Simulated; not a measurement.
# Sn on Ta(110): the two faces of one slab

A Ta(110) slab of 4 atomic planes with 0.25 of a monolayer of Sn on its upper face alone (a = 2.867 Å and b = 2.867 Å in the plane at 109.5° for the 1 × 1 cell; the run's own cell, to which the k-points belong, is 2 × 2). Each panel weighs the states by their share in the outer region on that side and the vacuum beyond, unfolded onto the zone of the 1 × 1 surface cell. Calculated with the PBE functional (a plane-wave cutoff of 420 eV and 8 × 8 × 1 k-points). Zero is the Fermi level.

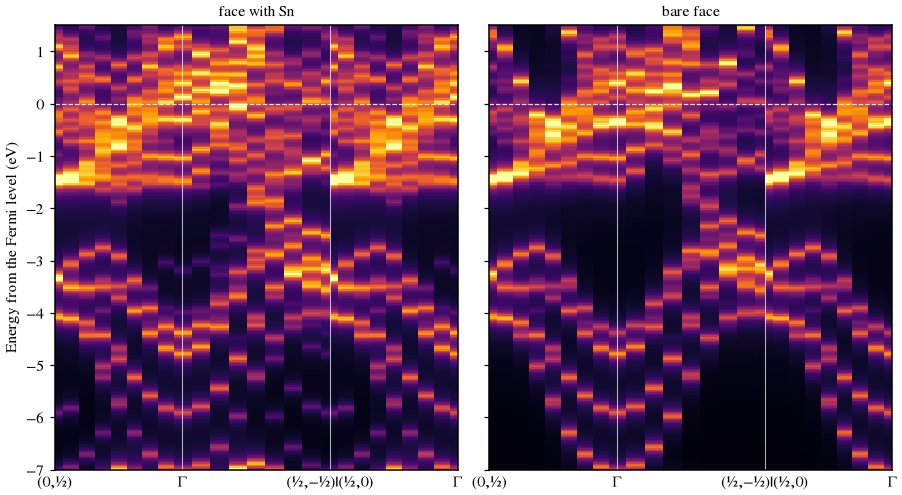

Some levels keep to one side. These, for example, have over 60 % of the weight in the outer layers of one face and under 10 % in those of the other:

| held by | point | energy (eV) | share there (%) | share at the other face (%) |
| --- | --- | --- | --- | --- |
| bare face | (0,½) | 1.28 | 78 | 4 |
| bare face | Γ | −0.40 | 77 | 7 |

The region with Sn holds one atomic plane of Ta and that of the other face two, so Ta's own bands carry less weight in the former. For comparison, half of the levels shown have more than 26 % of their weight in the outer layers with Sn and more than 41 % in those of the other face. In so thin a slab bulk bands appear as separate lines too, which reach both faces. Empty levels, the lowest ones included, can lie mostly in the vacuum beyond the atoms, which counts to the nearer face. For this picture levels are drawn 120 meV wide (full width at half height); bright means much weight. Labels in brackets are fractions of the surface cell's reciprocal vectors. Each panel has its own colour scale. The run has no spin–orbit coupling, which matters for Ta and Sn.

The run (SCF, states at listed k-points, fields at the nuclei and DOS, PBE, Ta16Sn, 17 atoms, k-mesh 8×8×1, cutoff 420 eV) took 2.4 min on 8 threads of Arm Neoverse V1, shared host.
